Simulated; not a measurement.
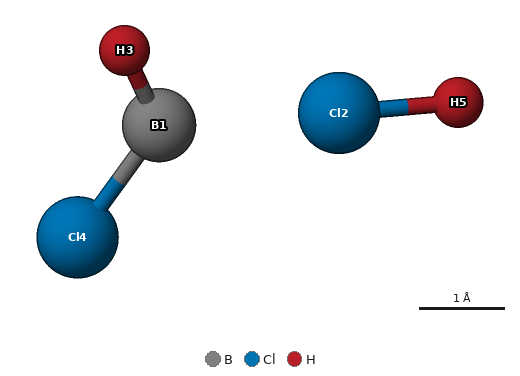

Figure 1. The input geometry (ball-and-stick view, seen at a tilt; atoms are numbered from 1 in the order of the input). Bond lengths as drawn: B–Cl 1.72 Å, B–H 1.20 Å and Cl–H 1.46 Å.

## BH2Cl2: molecular dynamics (part 1 of 3)

BH2Cl2, multiplicity 2, computed with UKS B3LYP-D4/def2-SVP.

It belongs to a series of runs on one base structure; here: dynamics from the highest image of the converged band. Figures and captions count atoms from 1; the log counts them from 0 in places.

Input:
```yaml
crystal:
  periodic: [false, false, false]
  atoms:
    - { symbol: B, position_ang: [-0.045577, 0.000306, -0.027173] }
    - { symbol: Cl, position_ang: [-0.030416, 0.000475, 2.185419] }
    - { symbol: H, position_ang: [1.028447, -0.000269, -0.564268] }
    - { symbol: Cl, position_ang: [-1.545625, -0.00016, -0.873151] }
    - { symbol: H, position_ang: [0.012872, -0.000353, 3.644173] }
magnetization:
  spin_polarized: true
  initial_magnetization: 1
basis:
  gaussian: { orbitals: def2-SVP }
hamiltonian:
  xc: b3lyp
  dispersion: d4
md:
  timestep: 0.5
  n_steps: 200
  ensemble: nve
  temperature: 100.0
  initial_velocities: maxwell_boltzmann
  seed: 2993
```

Run as:
```bash
dft run input.yaml --threads 2 --pin off --max-ram 3072MiB --backend cpu --events-out ev --progress --plain --runs-dir out
```

The program's output:
```
Engine: dft, aarch64-unknown-linux-gnu
Functional definition: B3LYP
  parameter a0 = 0.2
  parameter ax = 0.72
  parameter ac = 0.81
  exchange = (1 - a0 - ax)*slater_x + ax*b88_x + a0*exact_x
  correlation = (1 - ac)*vwn_rpa_c + ac*lyp_c
619 factors; integrals over basis functions are off by at most 4.2e-4 eV
mean field evaluation 1: about -25744.2258 eV, gradient 8.2e0 eV
mean field evaluation 2: about -25744.3005 eV, gradient 8.4e0 eV
mean field evaluation 4: about -25744.7418 eV, gradient 7.0e-1 eV
mean field evaluation 8: about -25744.7698 eV, gradient 2.6e-2 eV
mean field -25744.76978496 eV, -946.1028391657 hartree, gradient 8.5e-5 eV, S^2 0.760965; 0 other end points of the search recorded, 0 dependent functions left out
the calculation of the forces begins
reference -25744.77001243 eV, -946.1028475248 hartree; 21, 20 occupied and 39, 40 virtual orbitals, 619 factors
md step     0: t =     0.00 fs  T =   100.0 K  F+E_penalty+E_count = -25744.91345341 eV  E_kin = 0.038778 eV  conserved = -25744.87467541 eV  (28 SCF iters)
these checks for a lower state are left out or cut short: starts, cluster_reference, orbital_swaps, neighbouring_geometries, increment
619 factors; integrals over basis functions are off by at most 4.2e-4 eV
mean field evaluation 16: about -25744.7453 eV, gradient 1.6e-1 eV
mean field -25744.76979958 eV, -946.1028397027 hartree, gradient 1.6e-5 eV, S^2 0.760934; 0 other end points of the search recorded, 0 dependent functions left out
the calculation of the forces begins
reference -25744.77002709 eV, -946.1028480637 hartree; 21, 20 occupied and 39, 40 virtual orbitals, 619 factors
md step     1: t =     0.50 fs  T =    99.9 K  F+E_penalty+E_count = -25744.91341526 eV  E_kin = 0.038740 eV  conserved = -25744.87467521 eV  (29 SCF iters)
[... from here on the SCF iterations and repeated set-up lines of each step are left out, up to the last step ...]
md step     2: t =     1.00 fs  T =    99.7 K  F+E_penalty+E_count = -25744.91332788 eV  E_kin = 0.038653 eV  conserved = -25744.87467444 eV  (29 SCF iters)
md step     3: t =     1.50 fs  T =    99.4 K  F+E_penalty+E_count = -25744.91320307 eV  E_kin = 0.038530 eV  conserved = -25744.87467326 eV  (29 SCF iters)
md step     4: t =     2.00 fs  T =    99.0 K  F+E_penalty+E_count = -25744.91305900 eV  E_kin = 0.038387 eV  conserved = -25744.87467176 eV  (29 SCF iters)
md step     5: t =     2.50 fs  T =    98.6 K  F+E_penalty+E_count = -25744.91291898 eV  E_kin = 0.038249 eV  conserved = -25744.87467007 eV  (29 SCF iters)
md step     6: t =     3.00 fs  T =    98.4 K  F+E_penalty+E_count = -25744.91280952 eV  E_kin = 0.038141 eV  conserved = -25744.87466832 eV  (29 SCF iters)
md step     7: t =     3.50 fs  T =    98.2 K  F+E_penalty+E_count = -25744.91275812 eV  E_kin = 0.038091 eV  conserved = -25744.87466666 eV  (29 SCF iters)
md step     8: t =     4.00 fs  T =    98.3 K  F+E_penalty+E_count = -25744.91279117 eV  E_kin = 0.038126 eV  conserved = -25744.87466519 eV  (29 SCF iters)
md step     9: t =     4.50 fs  T =    98.7 K  F+E_penalty+E_count = -25744.91293228 eV  E_kin = 0.038268 eV  conserved = -25744.87466413 eV  (29 SCF iters)
md step    10: t =     5.00 fs  T =    99.4 K  F+E_penalty+E_count = -25744.91320048 eV  E_kin = 0.038537 eV  conserved = -25744.87466323 eV  (30 SCF iters)
md step    11: t =     5.50 fs  T =   100.4 K  F+E_penalty+E_count = -25744.91361071 eV  E_kin = 0.038948 eV  conserved = -25744.87466267 eV  (30 SCF iters)
md step    12: t =     6.00 fs  T =   101.9 K  F+E_penalty+E_count = -25744.91417318 eV  E_kin = 0.039511 eV  conserved = -25744.87466226 eV  (30 SCF iters)
md step    13: t =     6.50 fs  T =   103.8 K  F+E_penalty+E_count = -25744.91489476 eV  E_kin = 0.040233 eV  conserved = -25744.87466202 eV  (30 SCF iters)
md step    14: t =     7.00 fs  T =   106.0 K  F+E_penalty+E_count = -25744.91577983 eV  E_kin = 0.041118 eV  conserved = -25744.87466184 eV  (30 SCF iters)
md step    15: t =     7.50 fs  T =   108.7 K  F+E_penalty+E_count = -25744.91683159 eV  E_kin = 0.042170 eV  conserved = -25744.87466168 eV  (30 SCF iters)
md step    16: t =     8.00 fs  T =   111.9 K  F+E_penalty+E_count = -25744.91805305 eV  E_kin = 0.043392 eV  conserved = -25744.87466148 eV  (30 SCF iters)
md step    17: t =     8.50 fs  T =   115.5 K  F+E_penalty+E_count = -25744.91944770 eV  E_kin = 0.044786 eV  conserved = -25744.87466125 eV  (30 SCF iters)
md step    18: t =     9.00 fs  T =   119.5 K  F+E_penalty+E_count = -25744.92101965 eV  E_kin = 0.046359 eV  conserved = -25744.87466098 eV  (29 SCF iters)
md step    19: t =     9.50 fs  T =   124.1 K  F+E_penalty+E_count = -25744.92277348 eV  E_kin = 0.048113 eV  conserved = -25744.87466070 eV  (39 SCF iters)
md step    20: t =    10.00 fs  T =   129.1 K  F+E_penalty+E_count = -25744.92471384 eV  E_kin = 0.050053 eV  conserved = -25744.87466044 eV  (30 SCF iters)
md step    21: t =    10.50 fs  T =   134.6 K  F+E_penalty+E_count = -25744.92684509 eV  E_kin = 0.052185 eV  conserved = -25744.87466019 eV  (29 SCF iters)
md step    22: t =    11.00 fs  T =   140.6 K  F+E_penalty+E_count = -25744.92917148 eV  E_kin = 0.054511 eV  conserved = -25744.87466008 eV  (30 SCF iters)
md step    23: t =    11.50 fs  T =   147.1 K  F+E_penalty+E_count = -25744.93169680 eV  E_kin = 0.057037 eV  conserved = -25744.87465958 eV  (29 SCF iters)
md step    24: t =    12.00 fs  T =   154.1 K  F+E_penalty+E_count = -25744.93442676 eV  E_kin = 0.059768 eV  conserved = -25744.87465894 eV  (30 SCF iters)
md step    25: t =    12.50 fs  T =   161.7 K  F+E_penalty+E_count = -25744.93736937 eV  E_kin = 0.062711 eV  conserved = -25744.87465818 eV  (30 SCF iters)
md step    26: t =    13.00 fs  T =   169.9 K  F+E_penalty+E_count = -25744.94053656 eV  E_kin = 0.065880 eV  conserved = -25744.87465696 eV  (29 SCF iters)
md step    27: t =    13.50 fs  T =   178.7 K  F+E_penalty+E_count = -25744.94394654 eV  E_kin = 0.069291 eV  conserved = -25744.87465535 eV  (29 SCF iters)
md step    28: t =    14.00 fs  T =   188.2 K  F+E_penalty+E_count = -25744.94762477 eV  E_kin = 0.072972 eV  conserved = -25744.87465317 eV  (29 SCF iters)
md step    29: t =    14.50 fs  T =   198.5 K  F+E_penalty+E_count = -25744.95160548 eV  E_kin = 0.076955 eV  conserved = -25744.87465046 eV  (29 SCF iters, 3 dispersion substeps)
md step    30: t =    15.00 fs  T =   209.6 K  F+E_penalty+E_count = -25744.95593237 eV  E_kin = 0.081285 eV  conserved = -25744.87464708 eV  (29 SCF iters, 3 dispersion substeps)
md step    31: t =    15.50 fs  T =   221.8 K  F+E_penalty+E_count = -25744.96065943 eV  E_kin = 0.086016 eV  conserved = -25744.87464301 eV  (29 SCF iters, 3 dispersion substeps)
md step    32: t =    16.00 fs  T =   235.2 K  F+E_penalty+E_count = -25744.96585158 eV  E_kin = 0.091213 eV  conserved = -25744.87463824 eV  (28 SCF iters, 3 dispersion substeps)
md step    33: t =    16.50 fs  T =   250.0 K  F+E_penalty+E_count = -25744.97158563 eV  E_kin = 0.096953 eV  conserved = -25744.87463267 eV  (28 SCF iters, 3 dispersion substeps)
md step    34: t =    17.00 fs  T =   266.5 K  F+E_penalty+E_count = -25744.97795182 eV  E_kin = 0.103326 eV  conserved = -25744.87462618 eV  (28 SCF iters, 3 dispersion substeps)
md step    35: t =    17.50 fs  T =   284.8 K  F+E_penalty+E_count = -25744.98505607 eV  E_kin = 0.110437 eV  conserved = -25744.87461862 eV  (29 SCF iters, 3 dispersion substeps)
md step    36: t =    18.00 fs  T =   305.4 K  F+E_penalty+E_count = -25744.99302314 eV  E_kin = 0.118413 eV  conserved = -25744.87460991 eV  (28 SCF iters, 3 dispersion substeps)
md step    37: t =    18.50 fs  T =   328.5 K  F+E_penalty+E_count = -25745.00199997 eV  E_kin = 0.127400 eV  conserved = -25744.87459964 eV  (28 SCF iters, 3 dispersion substeps)
md step    38: t =    19.00 fs  T =   354.8 K  F+E_penalty+E_count = -25745.01216063 eV  E_kin = 0.137573 eV  conserved = -25744.87458775 eV  (29 SCF iters, 3 dispersion substeps)
md step    39: t =    19.50 fs  T =   384.6 K  F+E_penalty+E_count = -25745.02371004 eV  E_kin = 0.149136 eV  conserved = -25744.87457420 eV  (29 SCF iters, 3 dispersion substeps)
md step    40: t =    20.00 fs  T =   418.6 K  F+E_penalty+E_count = -25745.03688690 eV  E_kin = 0.162328 eV  conserved = -25744.87455894 eV  (29 SCF iters, 3 dispersion substeps)
md step    41: t =    20.50 fs  T =   457.5 K  F+E_penalty+E_count = -25745.05196393 eV  E_kin = 0.177421 eV  conserved = -25744.87454249 eV  (29 SCF iters, 3 dispersion substeps)
md step    42: t =    21.00 fs  T =   502.1 K  F+E_penalty+E_count = -25745.06923924 eV  E_kin = 0.194714 eV  conserved = -25744.87452551 eV  (28 SCF iters, 3 dispersion substeps)
md step    43: t =    21.50 fs  T =   553.2 K  F+E_penalty+E_count = -25745.08901411 eV  E_kin = 0.214505 eV  conserved = -25744.87450924 eV  (28 SCF iters, 3 dispersion substeps)
md step    44: t =    22.00 fs  T =   611.3 K  F+E_penalty+E_count = -25745.11155128 eV  E_kin = 0.237056 eV  conserved = -25744.87449576 eV  (28 SCF iters, 3 dispersion substeps)
md step    45: t =    22.50 fs  T =   677.0 K  F+E_penalty+E_count = -25745.13702811 eV  E_kin = 0.262541 eV  conserved = -25744.87448682 eV  (33 SCF iters, 3 dispersion substeps)
md step    46: t =    23.00 fs  T =   750.5 K  F+E_penalty+E_count = -25745.16552879 eV  E_kin = 0.291045 eV  conserved = -25744.87448346 eV  (29 SCF iters, 3 dispersion substeps)
md step    47: t =    23.50 fs  T =   831.9 K  F+E_penalty+E_count = -25745.19709244 eV  E_kin = 0.322606 eV  conserved = -25744.87448611 eV  (33 SCF iters, 3 dispersion substeps)
md step    48: t =    24.00 fs  T =   921.3 K  F+E_penalty+E_count = -25745.23175256 eV  E_kin = 0.357257 eV  conserved = -25744.87449598 eV  (33 SCF iters, 3 dispersion substeps)
md step    49: t =    24.50 fs  T =  1018.6 K  F+E_penalty+E_count = -25745.26950503 eV  E_kin = 0.394991 eV  conserved = -25744.87451404 eV  (32 SCF iters, 3 dispersion substeps)
md step    50: t =    25.00 fs  T =  1123.6 K  F+E_penalty+E_count = -25745.31024474 eV  E_kin = 0.435704 eV  conserved = -25744.87454118 eV  (32 SCF iters, 3 dispersion substeps)
md step    51: t =    25.50 fs  T =  1235.6 K  F+E_penalty+E_count = -25745.35372507 eV  E_kin = 0.479148 eV  conserved = -25744.87457700 eV  (31 SCF iters, 3 dispersion substeps)
md step    52: t =    26.00 fs  T =  1353.7 K  F+E_penalty+E_count = -25745.39955411 eV  E_kin = 0.524933 eV  conserved = -25744.87462080 eV  (31 SCF iters, 3 dispersion substeps)
md step    53: t =    26.50 fs  T =  1476.5 K  F+E_penalty+E_count = -25745.44720948 eV  E_kin = 0.572539 eV  conserved = -25744.87467077 eV  (31 SCF iters, 3 dispersion substeps)
md step    54: t =    27.00 fs  T =  1602.3 K  F+E_penalty+E_count = -25745.49606407 eV  E_kin = 0.621339 eV  conserved = -25744.87472496 eV  (31 SCF iters, 3 dispersion substeps)
md step    55: t =    27.50 fs  T =  1729.4 K  F+E_penalty+E_count = -25745.54541424 eV  E_kin = 0.670633 eV  conserved = -25744.87478142 eV  (31 SCF iters, 3 dispersion substeps)
md step    56: t =    28.00 fs  T =  1855.9 K  F+E_penalty+E_count = -25745.59450804 eV  E_kin = 0.719670 eV  conserved = -25744.87483837 eV  (31 SCF iters, 3 dispersion substeps)
md step    57: t =    28.50 fs  T =  1979.7 K  F+E_penalty+E_count = -25745.64257176 eV  E_kin = 0.767677 eV  conserved = -25744.87489443 eV  (31 SCF iters, 3 dispersion substeps)
md step    58: t =    29.00 fs  T =  2098.8 K  F+E_penalty+E_count = -25745.68883167 eV  E_kin = 0.813883 eV  conserved = -25744.87494864 eV  (31 SCF iters, 3 dispersion substeps)
md step    59: t =    29.50 fs  T =  2211.4 K  F+E_penalty+E_count = -25745.73253100 eV  E_kin = 0.857531 eV  conserved = -25744.87500026 eV  (31 SCF iters, 3 dispersion substeps)
md step    60: t =    30.00 fs  T =  2315.5 K  F+E_penalty+E_count = -25745.77294346 eV  E_kin = 0.897894 eV  conserved = -25744.87504899 eV  (31 SCF iters, 3 dispersion substeps)
md step    61: t =    30.50 fs  T =  2409.3 K  F+E_penalty+E_count = -25745.80938256 eV  E_kin = 0.934288 eV  conserved = -25744.87509463 eV  (30 SCF iters, 3 dispersion substeps)
md step    62: t =    31.00 fs  T =  2491.3 K  F+E_penalty+E_count = -25745.84120819 eV  E_kin = 0.966071 eV  conserved = -25744.87513714 eV  (30 SCF iters, 3 dispersion substeps)
md step    63: t =    31.50 fs  T =  2559.9 K  F+E_penalty+E_count = -25745.86783404 eV  E_kin = 0.992659 eV  conserved = -25744.87517540 eV  (30 SCF iters, 3 dispersion substeps)
md step    64: t =    32.00 fs  T =  2613.7 K  F+E_penalty+E_count = -25745.88874733 eV  E_kin = 1.013538 eV  conserved = -25744.87520978 eV  (30 SCF iters, 3 dispersion substeps)
md step    65: t =    32.50 fs  T =  2651.7 K  F+E_penalty+E_count = -25745.90352414 eV  E_kin = 1.028289 eV  conserved = -25744.87523519 eV  (28 SCF iters, 3 dispersion substeps)
md step    66: t =    33.00 fs  T =  2673.2 K  F+E_penalty+E_count = -25745.91186377 eV  E_kin = 1.036612 eV  conserved = -25744.87525192 eV  (31 SCF iters, 3 dispersion substeps)
md step    67: t =    33.50 fs  T =  2677.7 K  F+E_penalty+E_count = -25745.91360671 eV  E_kin = 1.038349 eV  conserved = -25744.87525801 eV  (31 SCF iters, 3 dispersion substeps)
md step    68: t =    34.00 fs  T =  2665.2 K  F+E_penalty+E_count = -25745.90876554 eV  E_kin = 1.033514 eV  conserved = -25744.87525135 eV  (31 SCF iters, 3 dispersion substeps)
md step    69: t =    34.50 fs  T =  2636.4 K  F+E_penalty+E_count = -25745.89755672 eV  E_kin = 1.022327 eV  conserved = -25744.87523000 eV  (31 SCF iters, 3 dispersion substeps)
md step    70: t =    35.00 fs  T =  2592.3 K  F+E_penalty+E_count = -25745.88042816 eV  E_kin = 1.005236 eV  conserved = -25744.87519244 eV  (31 SCF iters, 3 dispersion substeps)
md step    71: t =    35.50 fs  T =  2534.8 K  F+E_penalty+E_count = -25745.85807635 eV  E_kin = 0.982937 eV  conserved = -25744.87513895 eV  (31 SCF iters, 3 dispersion substeps)
md step    72: t =    36.00 fs  T =  2466.3 K  F+E_penalty+E_count = -25745.83144619 eV  E_kin = 0.956377 eV  conserved = -25744.87506932 eV  (31 SCF iters, 3 dispersion substeps)
md step    73: t =    36.50 fs  T =  2389.9 K  F+E_penalty+E_count = -25745.80172249 eV  E_kin = 0.926737 eV  conserved = -25744.87498533 eV  (31 SCF iters, 3 dispersion substeps)
md step    74: t =    37.00 fs  T =  2309.1 K  F+E_penalty+E_count = -25745.77030097 eV  E_kin = 0.895410 eV  conserved = -25744.87489056 eV  (31 SCF iters, 3 dispersion substeps)
md step    75: t =    37.50 fs  T =  2227.9 K  F+E_penalty+E_count = -25745.73873386 eV  E_kin = 0.863944 eV  conserved = -25744.87478978 eV  (31 SCF iters, 3 dispersion substeps)
md step    76: t =    38.00 fs  T =  2150.6 K  F+E_penalty+E_count = -25745.70865299 eV  E_kin = 0.833964 eV  conserved = -25744.87468934 eV  (25 SCF iters, 3 dispersion substeps)
md step    77: t =    38.50 fs  T =  2081.3 K  F+E_penalty+E_count = -25745.68167499 eV  E_kin = 0.807080 eV  conserved = -25744.87459518 eV  (24 SCF iters, 3 dispersion substeps)
md step    78: t =    39.00 fs  T =  2023.8 K  F+E_penalty+E_count = -25745.65930316 eV  E_kin = 0.784789 eV  conserved = -25744.87451411 eV  (25 SCF iters, 3 dispersion substeps)
md step    79: t =    39.50 fs  T =  1981.5 K  F+E_penalty+E_count = -25745.64282241 eV  E_kin = 0.768369 eV  conserved = -25744.87445322 eV  (24 SCF iters, 3 dispersion substeps)
md step    80: t =    40.00 fs  T =  1956.7 K  F+E_penalty+E_count = -25745.63319577 eV  E_kin = 0.758778 eV  conserved = -25744.87441798 eV  (23 SCF iters, 3 dispersion substeps)
md step    81: t =    40.50 fs  T =  1951.0 K  F+E_penalty+E_count = -25745.63098160 eV  E_kin = 0.756570 eV  conserved = -25744.87441169 eV  (24 SCF iters, 3 dispersion substeps)
md step    82: t =    41.00 fs  T =  1964.6 K  F+E_penalty+E_count = -25745.63628331 eV  E_kin = 0.761849 eV  conserved = -25744.87443480 eV  (24 SCF iters, 3 dispersion substeps)
md step    83: t =    41.50 fs  T =  1996.6 K  F+E_penalty+E_count = -25745.64874204 eV  E_kin = 0.774257 eV  conserved = -25744.87448508 eV  (25 SCF iters, 3 dispersion substeps)
md step    84: t =    42.00 fs  T =  2045.0 K  F+E_penalty+E_count = -25745.66756959 eV  E_kin = 0.793011 eV  conserved = -25744.87455856 eV  (25 SCF iters, 3 dispersion substeps)
md step    85: t =    42.50 fs  T =  2106.8 K  F+E_penalty+E_count = -25745.69161084 eV  E_kin = 0.816961 eV  conserved = -25744.87464966 eV  (30 SCF iters, 3 dispersion substeps)
md step    86: t =    43.00 fs  T =  2178.2 K  F+E_penalty+E_count = -25745.71943224 eV  E_kin = 0.844681 eV  conserved = -25744.87475135 eV  (27 SCF iters, 3 dispersion substeps)
md step    87: t =    43.50 fs  T =  2255.3 K  F+E_penalty+E_count = -25745.74943103 eV  E_kin = 0.874575 eV  conserved = -25744.87485598 eV  (29 SCF iters, 3 dispersion substeps)
md step    88: t =    44.00 fs  T =  2333.8 K  F+E_penalty+E_count = -25745.77995463 eV  E_kin = 0.904999 eV  conserved = -25744.87495568 eV  (29 SCF iters, 3 dispersion substeps)
md step    89: t =    44.50 fs  T =  2409.6 K  F+E_penalty+E_count = -25745.80942194 eV  E_kin = 0.934379 eV  conserved = -25744.87504320 eV  (31 SCF iters, 3 dispersion substeps)
```

Run time: the B3LYP-D4/def2-SVP dynamics run behind this (5 atoms in its input) took 4.3 min of wall time on 2 threads of Arm Neoverse V1, with a peak memory of 0.14 GiB. The host was shared, and the program was a development build.
